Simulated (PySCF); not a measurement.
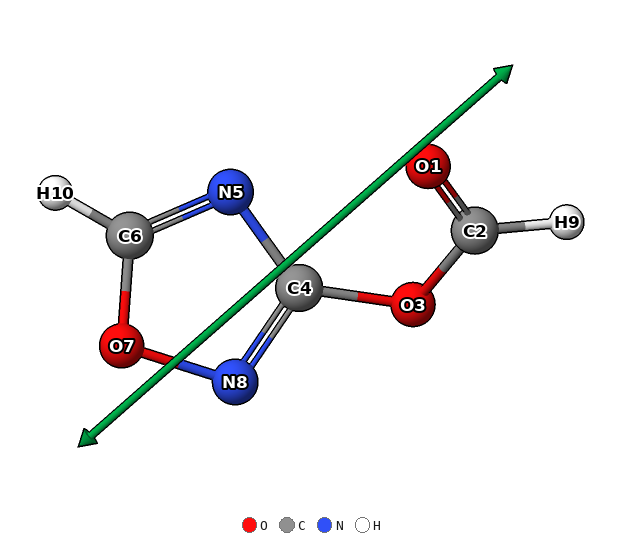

The double arrow shows the direction of the transition dipole to excited singlet state 3 (its length means nothing). Geometry: a distorted geometry made from a computed GFN2-xTB structure, not a minimum. Method: TDDFT B3LYP/def2-SVPD, vertical, gas phase, core orbitals frozen in the response (PySCF 2.14.0).

Question: Where does the transition lie, and how strong is it?

Answer: 5.78 eV (214 nm), oscillator strength 0.030, mainly HOMO−1 → LUMO (weight 0.62); transition dipole 1.16 D.

The TDDFT B3LYP/def2-SVPD run behind this (10 atoms in its input) needed 18 s of wall time on one thread (processor not recorded).
